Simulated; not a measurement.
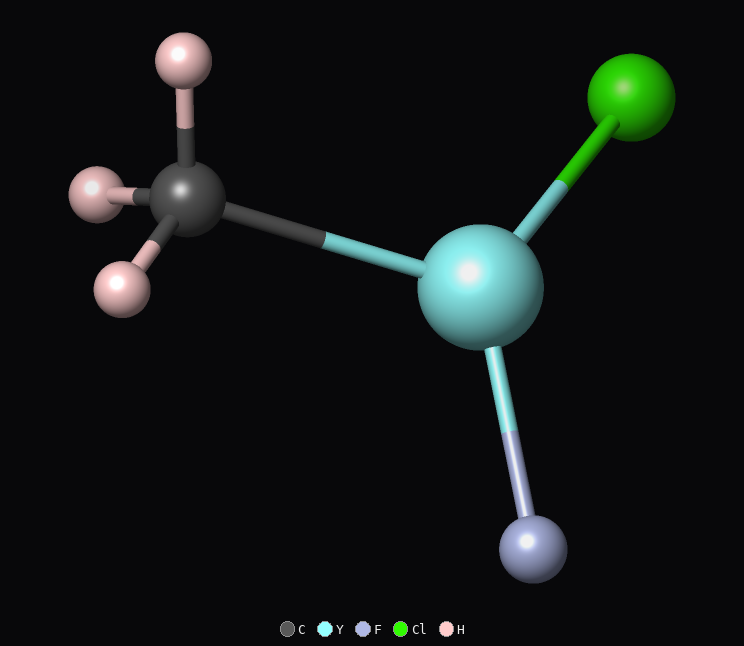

The picture shows the input geometry.

Input:

```yaml
crystal:
  periodic: [false, false, false]
  atoms:
    - {symbol: C, position_ang: [-0.178974, 1.084664, -0.048565]}
    - {symbol: Y, position_ang: [0.474725, -1.152649, -0.071417]}
    - {symbol: F, position_ang: [1.774309, -1.638166, 1.344083]}
    - {symbol: Cl, position_ang: [-1.116655, -2.740723, -1.091371]}
    - {symbol: H, position_ang: [-1.139089, 1.203758, 0.473683]}
    - {symbol: H, position_ang: [0.529117, 1.756461, 0.451771]}
    - {symbol: H, position_ang: [-0.343434, 1.486654, -1.058176]}
basis:
  gaussian: {orbitals: def2-SVP}
hamiltonian: {xc: {name: PBE}, dispersion: d3bj}
md: {timestep: 1 fs, n_steps: 30, ensemble: nve, temperature: 500, initial_velocities: maxwell_boltzmann, seed: 395}
```

It was started with:

```sh
dft run in.yaml --threads 2 --pin off --events-out ev --progress --plain --max-ram 22528MiB --backend cpu
```

What the program printed (its end):

```
mean field -17356.64485872 eV, -637.8449338016 hartree, gradient 1.1e-5 eV, S^2 0.000000; 1 other end points of the search recorded, 0 dependent functions left out
the calculation of the forces begins
reference -17356.64492927 eV, -637.8449363942 hartree; 23, 23 occupied and 69, 69 virtual orbitals, 964 factors
md step    30: t =    30.00 fs  T =   325.3 K  F+E_penalty+E_count = -17356.76177526 eV  E_kin = 0.210240 eV  conserved = -17356.55153498 eV  (28 SCF iters, 3 dispersion substeps)
Total energy: -17356.76184581 eV, -637.8492329977 hartree
Atom 0 at    -0.220781     1.043097    -0.034442 Å, force     1.334042    -0.196609     0.551941 eV/Å
Atom 1 at     0.516258    -1.157555    -0.081852 Å, force    -0.532862    -0.666234    -0.296107 eV/Å
Atom 2 at     1.774059    -1.547205     1.440018 Å, force    -0.303812     0.123014    -0.329890 eV/Å
Atom 3 at    -1.206598    -2.758558    -1.133118 Å, force     0.712819     0.584321     0.439675 eV/Å
Atom 4 at    -0.901291     0.998222     0.839038 Å, force    -0.248518     0.211790     0.232898 eV/Å
Atom 5 at     0.653837     1.693265     0.271908 Å, force    -0.361817    -0.270852     0.091315 eV/Å
Atom 6 at    -0.703128     1.596266    -0.831514 Å, force    -0.599853     0.214570    -0.689832 eV/Å
Dipole moment:     0.468063     0.317259    -0.221542 e Å
```

The run converged.

The run behind this (7 atoms in its input) took 41 s of wall time on 2 threads of AMD EPYC 7R13. The host was shared with other jobs. The program was a development build.
